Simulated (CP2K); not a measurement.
**GeH2F2 (difluorogermane) at AM1**

Aim: the vertical singlet–triplet gap of GeH2F2 (difluorogermane) at AM1, from 2 runs. 

The results are computed with CP2K 2026.2.

3 further runs of the same task are left out: 2 that didn't finish, 1 set aside as unsound or not needed.

## Step 1: Starting point

The species is GeH2F2 (5 atoms), meant as a singlet with charge 0. As SMILES, `[F][GeH2][F]`. The shape is that of a PBE0-D4/def2-TZVP optimisation.

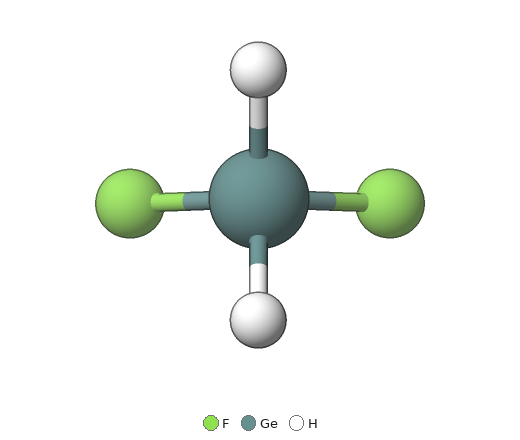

The structure, seen from a chosen angle (fluorine green, germanium teal, hydrogen white).

## Step 2: Energy and forces at AM1

Input file run.inp:

```
&FORCE_EVAL
  METHOD QUICKSTEP
  &DFT
    CHARGE 0
    MULTIPLICITY 1
    ! Quickstep
    &QS
      METHOD AM1
      EPS_DEFAULT 1.0E-10
      &SE
        &COULOMB
          CUTOFF [angstrom] 50
          RC_RANGE [angstrom] 0
        &END COULOMB
        &EXCHANGE
          CUTOFF [angstrom] 50
          RC_RANGE [angstrom] 0
        &END EXCHANGE
      &END SE
    &END QS
    &POISSON
      PERIODIC NONE
      POISSON_SOLVER ANALYTIC
    &END POISSON
    ! self-consistent field
    &SCF
      SCF_GUESS ATOMIC
      EPS_SCF 1.0E-07
      MAX_SCF 30
      &OT ON
        MINIMIZER DIIS
        PRECONDITIONER FULL_ALL
      &END OT
      &OUTER_SCF
        EPS_SCF 1.0E-07
        MAX_SCF 5
      &END OUTER_SCF
    &END SCF
    &PRINT
      &MOMENTS
        PERIODIC F
        REFERENCE COM
        MAX_MOMENT 1
      &END MOMENTS
      &MO_CUBES
        NLUMO 3
        NHOMO -1
        WRITE_CUBE F
      &END MO_CUBES
      &HIRSHFELD OFF
      &END HIRSHFELD
    &END PRINT
  &END DFT
  &SUBSYS
    &CELL
      ABC [angstrom] 12.4 12.3 12.7
      PERIODIC NONE
    &END CELL
    &COORD
      UNIT bohr
      F     -1.0820572     0.4318024     2.8833441
      Ge     0.1946418    -0.1347375    -0.0608492
      F     -1.8415381     1.3118479    -2.1537209
      H      0.0893840    -2.9785863    -0.5417845
      H      2.7336778     1.2302117    -0.2052243
    &END COORD
    &TOPOLOGY
      &CENTER_COORDINATES
      &END CENTER_COORDINATES
    &END TOPOLOGY
  &END SUBSYS
  &PRINT
    &FORCES ON
    &END FORCES
  &END PRINT
&END FORCE_EVAL

&GLOBAL
  PROJECT run
  RUN_TYPE ENERGY_FORCE
  PRINT_LEVEL MEDIUM
&END GLOBAL
```

Run with:

```sh
OMP_NUM_THREADS=1 cp2k.psmp run.inp > run.out
```

Standard output:

```text
CP2K| version string:                                       CP2K version 2026.2
 CP2K| Input file name                                                   run.inp

 GLOBAL| Basis set file name                                           BASIS_SET
 GLOBAL| Potential file name                                           POTENTIAL
 GLOBAL| Coordinate file name                                      __STD_INPUT__
 GLOBAL| Method name                                                        CP2K
 GLOBAL| Project name                                                        run
 GLOBAL| Run type                                                   ENERGY_FORCE
 GLOBAL| FFT library                                                       FFTW3
 GLOBAL| Diagonalization library                                       ScaLAPACK
 GLOBAL| Global print level                                               MEDIUM
 GLOBAL| Total number of message passing processes                             1
 GLOBAL| Number of threads for this process                                    1
 GLOBAL| CPU model name                                                  UNKNOWN

 CELL| Volume [angstrom^3]:                                          1937.004000
 CELL| Vector a [angstrom]:      12.400     0.000     0.000   |a| =    12.400000
 CELL| Vector b [angstrom]:       0.000    12.300     0.000   |b| =    12.300000
 CELL| Vector c [angstrom]:       0.000     0.000    12.700   |c| =    12.700000
 CELL| Angle (b,c), alpha [degree]:                                    90.000000
 CELL| Angle (a,c), beta  [degree]:                                    90.000000
 CELL| Angle (a,b), gamma [degree]:                                    90.000000
 CELL| Numerically orthorhombic:                                             YES
 CELL| Periodicity                                                          NONE

 GENERATE|  Preliminary Number of Bonds generated:                             0
 GENERATE|  Achieved consistency in connectivity generation.

                                   2008 - 2015

 SEMIEMPIRICAL|                             Coulomb Integral cutoff/taper values
 SEMIEMPIRICAL| Cutoff [a.u.]                                             94.486
 SEMIEMPIRICAL| Taper  [a.u.]                                             94.486
 SEMIEMPIRICAL| Range  [a.u.]                                              0.000

 SEMIEMPIRICAL|                            Exchange Integral cutoff/taper values
 SEMIEMPIRICAL| Cutoff [a.u.]                                             94.486
 SEMIEMPIRICAL| Taper  [a.u.]                                             94.486
 SEMIEMPIRICAL| Range  [a.u.]                                              0.000

 ATOMIC KIND INFORMATION

  1. Atomic kind: F                                     Number of atoms:       2

     Orbital Basis Set                                           Fluorine_STO-6G

       Number of orbital shell sets:                                           2
       Number of orbital shells:                                               2
       Number of primitive Cartesian functions:                               12
       Number of Cartesian basis functions:                                    4
       Number of spherical basis functions:                                    4
       Norm type:                                                              2

     AE Potential information for                                       Fluorine
       Gaussian exponent of the core charge distribution:               3.858025
       Electronic configuration (s p d ...):                       2   5   0   0

  2. Atomic kind: Ge                                    Number of atoms:       1

     Orbital Basis Set                                          Germanium_STO-6G

       Number of orbital shell sets:                                           2
       Number of orbital shells:                                               2
       Number of primitive Cartesian functions:                               12
       Number of Cartesian basis functions:                                    4
       Number of spherical basis functions:                                    4
       Norm type:                                                              2

     AE Potential information for                                      Germanium
       Gaussian exponent of the core charge distribution:               1.343725
       Electronic configuration (s p d ...):                       2   2   0   0

  3. Atomic kind: H                                     Number of atoms:       2

     Orbital Basis Set                                           Hydrogen_STO-6G

       Number of orbital shell sets:                                           1
       Number of orbital shells:                                               1
       Number of primitive Cartesian functions:                                6
       Number of Cartesian basis functions:                                    1
       Number of spherical basis functions:                                    1
       Norm type:                                                              2

     AE Potential information for                                       Hydrogen
       Gaussian exponent of the core charge distribution:              12.500000
       Electronic configuration (s p d ...):                       1   0   0   0

 MOLECULE KIND INFORMATION

 All atoms are their own molecule, skipping detailed information

 TOTAL NUMBERS AND MAXIMUM NUMBERS

  Total number of            - Atomic kinds:                                   3
                             - Atoms:                                          5
                             - Shell sets:                                     8
                             - Shells:                                         8
                             - Primitive Cartesian functions:                 48
                             - Cartesian basis functions:                     14
                             - Spherical basis functions:                     14

  Maximum angular momentum of the orbital basis functions:                     1

 MODULE QUICKSTEP: ATOMIC COORDINATES IN ANGSTROM

   Atom Kind Element         X             Y             Z       Z(eff)     Mass
      1    1 F     9      5.391350      6.819500      7.682750   7.0000  18.9984
      2    2 Ge   32      6.066950      6.519700      6.124750   4.0000  72.6400
      3    1 F     9      4.989450      7.285200      5.017250   7.0000  18.9984
      4    3 H     1      6.011250      5.014800      5.870250   1.0000   1.0079
      5    3 H     1      7.410550      7.242000      6.048350   1.0000   1.0079

 SCF PARAMETERS         Density guess:                                    ATOMIC
                        --------------------------------------------------------
                        max_scf:                                              30
                        max_scf_history:                                       0
                        max_diis:                                              4
                        --------------------------------------------------------
                        eps_scf:                                        1.00E-07
                        eps_scf_history:                                0.00E+00
                        eps_diis:                                       0.00E+00
                        eps_eigval:                                     1.00E-05
                        --------------------------------------------------------
                        level_shift [a.u.]:                             0.000000
                        --------------------------------------------------------
                        Outer loop SCF in use
                        No variables optimised in outer loop
                        eps_scf                                         1.00E-07
                        max_scf                                                5
                        No outer loop optimization
                        step_size                                       5.00E-01

 PW_GRID| Information for grid number                                          1
 PW_GRID| Cutoff [a.u.]                                                      1.0
 PW_GRID| spherical cutoff:                                                   NO
 PW_GRID|   Bounds   1             -6       5                Points:          12
 PW_GRID|   Bounds   2             -6       5                Points:          12
 PW_GRID|   Bounds   3             -6       5                Points:          12
 PW_GRID| Volume element (a.u.^3)   7.565         Volume (a.u.^3)     13071.5511
 PW_GRID| Grid span                                                    FULLSPACE

 POISSON| Solver                                                        ANALYTIC
 POISSON| Periodicity                                                       NONE

 Extrapolation method: initial_guess

 Number of electrons:                                                         20
 Number of occupied orbitals:                                                 10
 Number of molecular orbitals:                                                10

 Number of orbital functions:                                                 14
 Number of independent orbital functions:                                     14

 SCF WAVEFUNCTION OPTIMIZATION

  ----------------------------------- OT ---------------------------------------
  Minimizer      : DIIS                : direct inversion
                                         in the iterative subspace
                                         using   7 DIIS vectors
                                         safer DIIS on
  Preconditioner : FULL_ALL            : diagonalization, state selective
  Precond_solver : DEFAULT
  stepsize       :    0.15000000                  energy_gap     :    0.08000000
  eps_taylor     :   0.10000E-15                  max_taylor     :             4
  ----------------------------------- OT ---------------------------------------

  Step     Update method      Time    Convergence         Total energy    Change
  ------------------------------------------------------------------------------
     1 OT DIIS     0.15E+00    0.0     0.31931227       -37.8762203597 -3.79E+01
     2 OT DIIS     0.15E+00    0.0     0.19100999       -39.2081397626 -1.33E+00
     3 OT DIIS     0.15E+00    0.0     0.09848928       -39.6026234217 -3.94E-01
     4 OT DIIS     0.15E+00    0.0     0.06542332       -39.7085219696 -1.06E-01
     5 OT DIIS     0.15E+00    0.0     0.04593842       -39.7252428322 -1.67E-02
     6 OT DIIS     0.15E+00    0.0     0.01677069       -39.7444819834 -1.92E-02
     7 OT DIIS     0.15E+00    0.0     0.00781891       -39.7472775842 -2.80E-03
     8 OT DIIS     0.15E+00    0.0     0.00347596       -39.7482163066 -9.39E-04
     9 OT DIIS     0.15E+00    0.0     0.00156921       -39.7485162305 -3.00E-04
    10 OT DIIS     0.15E+00    0.0     0.00083444       -39.7485530268 -3.68E-05
    11 OT DIIS     0.15E+00    0.0     0.00046058       -39.7485661126 -1.31E-05
    12 OT DIIS     0.15E+00    0.0     0.00028292       -39.7485716522 -5.54E-06
    13 OT DIIS     0.15E+00    0.0     0.00016003       -39.7485738872 -2.23E-06
    14 OT DIIS     0.15E+00    0.0     0.00010446       -39.7485745158 -6.29E-07
    15 OT DIIS     0.15E+00    0.0     0.00005458       -39.7485748682 -3.52E-07
    16 OT DIIS     0.15E+00    0.0     0.00003250       -39.7485749387 -7.05E-08
    17 OT DIIS     0.15E+00    0.0     0.00001724       -39.7485749609 -2.22E-08
    18 OT DIIS     0.15E+00    0.0     0.00000755       -39.7485749681 -7.22E-09
    19 OT DIIS     0.15E+00    0.0     0.00000375       -39.7485749693 -1.21E-09
    20 OT DIIS     0.15E+00    0.0     0.00000219       -39.7485749696 -2.83E-10
    21 OT DIIS     0.15E+00    0.0     0.00000135       -39.7485749697 -9.47E-11
    22 OT DIIS     0.15E+00    0.0     0.00000082       -39.7485749697 -3.66E-11
    23 OT DIIS     0.15E+00    0.0     0.00000049       -39.7485749698 -1.35E-11
    24 OT DIIS     0.15E+00    0.0     0.00000029       -39.7485749698 -5.48E-12
    25 OT DIIS     0.15E+00    0.0     0.00000021       -39.7485749698 -1.28E-12
    26 OT DIIS     0.15E+00    0.0     0.00000012       -39.7485749698 -8.81E-13
    27 OT DIIS     0.15E+00    0.0     0.00000007       -39.7485749698 -3.20E-13

  *** SCF run converged in    27 steps ***

  Core-core repulsion energy [eV]:                            857.13408270926902
  Core Hamiltonian energy [eV]:                             -1832.96103766520650
  Two-electron integral energy [eV]:                         -211.57355259479687
  Electronic energy [eV]:                                   -1938.74781396260505

  Total energy [eV]:                                        -1081.61373125333603

  Atomic reference energy [eV]:                              1076.12059651043546
  Heat of formation [kcal/mol]:                              -126.67470652213511

  outer SCF iter =    1 RMS gradient =   0.73E-07 energy =        -39.7485749698
  outer SCF loop converged in   1 iterations or   27 steps

 POPULATION ANALYSIS

  # Atom   Element   Kind        Atomic population                    Net charge
       1      F         1                 7.483713                     -0.483713
       3      F         1                 7.483714                     -0.483714
       2      Ge        2                 2.629130                      1.370870
       4      H         3                 1.201735                     -0.201735
       5      H         3                 1.201708                     -0.201708
 # Total charge                          20.000000                      0.000000

 SE_DIPOLE| Dipole type                                             non-periodic
 SE_DIPOLE| Moment [a.u.]          -0.82089456       0.49878238       0.21097674
 SE_DIPOLE| Moment [Debye]         -2.08650565       1.26777823       0.53624934
 SE_DIPOLE| Derivative [a.u.]       0.00000000       0.00000000       0.00000000

 *** WARNING in qs_scf_post_se.F:140 :: Printing of MO cube files not ***
 *** implemented for Semi-Empirical method.                           ***

 ENERGY| Total FORCE_EVAL ( QS ) energy [hartree]            -39.748574969763489

 FORCES| Atomic forces [hartree/bohr]
 FORCES|   Atom     x               y               z               |f|
 FORCES|      1  1.17370275E-03  2.75152181E-04 -1.26325102E-02   1.26899016E-02
 FORCES|      2 -6.63119769E-03  4.04304409E-03  1.72458947E-03   7.95570218E-03
 FORCES|      3  4.73990008E-03 -3.86442604E-03  1.10960864E-02   1.26697899E-02
 FORCES|      4 -8.77448489E-04 -2.20431004E-03 -2.53632646E-04   2.38604865E-03
 FORCES|      5  1.59504334E-03  1.75053981E-03  6.54669939E-05   2.36914306E-03
 FORCES| Sum     4.44089210E-16 -8.32667268E-17  8.74300632E-16
 FORCES| Total atomic force                                       9.84149465E-16

 MEMORY| Estimated peak process memory [MiB]                                 139

 -------------------------------------------------------------------------------
 ----                             MULTIGRID INFO                            ----
 -------------------------------------------------------------------------------
 total grid count     :           930              cutoff [a.u.]            1.00

 -------------------------------------------------------------------------------
 -                                                                             -
 -                                T I M I N G                                  -
 -                                                                             -
 -------------------------------------------------------------------------------
 SUBROUTINE                       CALLS  ASD         SELF TIME        TOTAL TIME
                                MAXIMUM       AVERAGE  MAXIMUM  AVERAGE  MAXIMUM
 CP2K                                 1  1.0    0.003    0.003    0.216    0.216
 qs_forces                            1  2.0    0.000    0.000    0.209    0.209
 qs_energies                          1  3.0    0.000    0.000    0.208    0.208
 scf_env_do_scf                       1  4.0    0.000    0.000    0.205    0.205
 scf_env_do_scf_inner_loop           27  5.0    0.002    0.002    0.200    0.200
 qs_scf_new_mos                      27  6.0    0.000    0.000    0.183    0.183
 qs_scf_loop_do_ot                   27  7.0    0.000    0.000    0.183    0.183
 ot_scf_mini                         27  8.0    0.000    0.000    0.175    0.175
 dbcsr_multiply_generic             601 11.3    0.010    0.010    0.161    0.161
 ot_mini                             27  9.0    0.000    0.000    0.122    0.122
 qs_ot_get_derivative                27 10.0    0.000    0.000    0.095    0.095
 qs_ot_get_derivative_diag           26 11.0    0.000    0.000    0.072    0.072
 make_m2s                          1202 12.3    0.005    0.005    0.066    0.066
 multiply_cannon                    601 12.3    0.028    0.028    0.045    0.045
 qs_ot_get_p                         28  8.9    0.000    0.000    0.038    0.038
 -------------------------------------------------------------------------------

 -------------------------------------------------------------------------------
```

Run time: 0.46 s. Hardware: 1 thread of Arm Neoverse V1, shared host.

(Part 1 of 2 ends here.)
